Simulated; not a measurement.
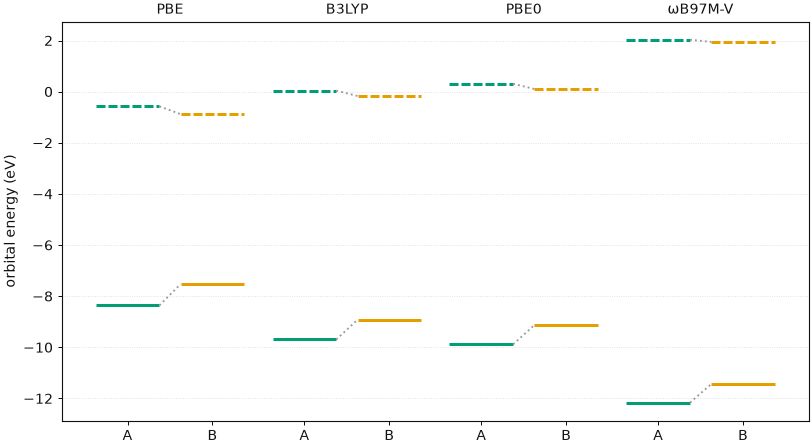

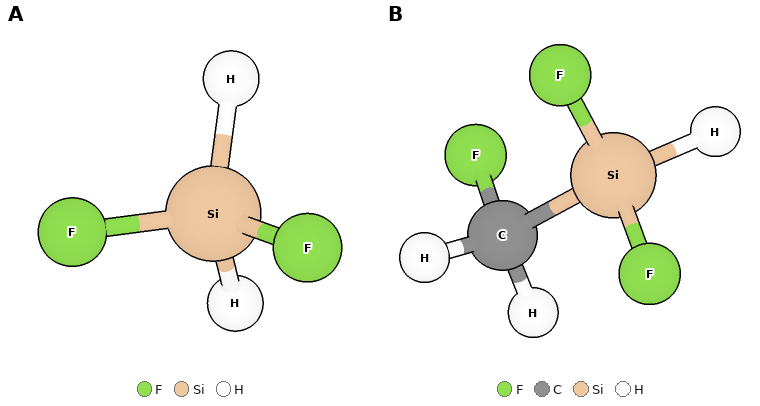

One change: A, SiH₂F₂ (SMILES F[SiH2]F), becomes B, CH₃F₃Si (SMILES FC[SiH](F)F). H on Si is replaced by CH₂F (bound through C). HOMO (solid) and LUMO (dashed) computed in def2-TZVPP at PBE0-D4/def2-TZVP geometries, both minima by their frequencies, gas phase. Empty levels above zero depend strongly on the basis.

What does the change do to HOMO and LUMO?

PBE: the HOMO rises by 0.83 eV, the LUMO falls by 0.31 eV, and the separation goes from 7.78 to 6.65 eV. B3LYP: the HOMO rises by 0.77 eV, the LUMO falls by 0.21 eV, and the separation goes from 9.73 to 8.75 eV. PBE0: the HOMO rises by 0.75 eV, the LUMO falls by 0.21 eV, and the separation goes from 10.19 to 9.23 eV. ωB97M-V: the HOMO rises by 0.73 eV, the LUMO falls by 0.08 eV, and the separation goes from 14.19 to 13.38 eV.

Do the functionals agree on the effect?

They agree on the direction for both levels; the HOMO shift lies between 0.73 and 0.83 eV and the LUMO shift between −0.31 and −0.08 eV, while the separations themselves differ by up to 6.7 eV between functionals.

Note: one conformer of each flexible molecule.
